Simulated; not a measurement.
# V/GaN/TiC, plane by plane

A film of GaN between V and TiC, with empty space beyond the electrodes. The atoms were relaxed with PBE.

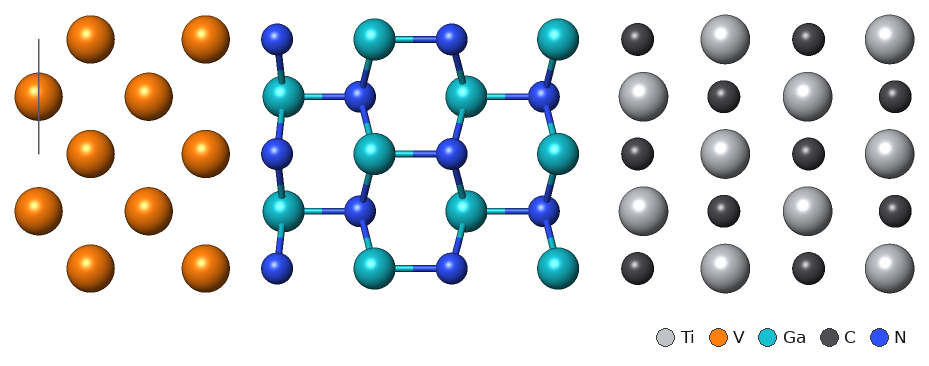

GaN has the rock-salt structure here. Left to right the picture shows four planes of V, four planes that hold Ga and N, and four planes of TiC. From its first to its last plane the GaN film measures 7.04 Å. Next to it the electrodes' nearest planes stand 1.94 Å away on the left and 2.33 Å on the right. The film's planes are no longer flat: the atoms of one plane differ in height by up to 0.38 Å. To share one net in the plane, the materials are stretched (+) or compressed (−) along the interface: GaN by −1.3 % and TiC by −2.7 %.

| plane | atoms | distance to the next (Å) |
| --- | --- | --- |
| 1 | 1 V | 1.35 |
| 2 | 1 V | 1.51 |
| 3 | 1 V | 1.48 |
| 4 | 1 V | 1.94 |
| 5 | 1 N and 1 Ga | 2.26 |
| 6 | 1 N and 1 Ga | 2.39 |
| 7 | 1 N and 1 Ga | 2.39 |
| 8 | 1 N and 1 Ga | 2.33 |
| 9 | 1 C and 1 Ti | 2.19 |
| 10 | 1 C and 1 Ti | 2.17 |
| 11 | 1 C and 1 Ti | 2.19 |
| 12 | 1 C and 1 Ti |  |

Measured cost: 4.1 min on 4 threads of Arm Neoverse V1, shared host (relaxation of atoms, PBE, TiVGaCN, 20 atoms, k-mesh 8×8×1, cutoff 420 eV).
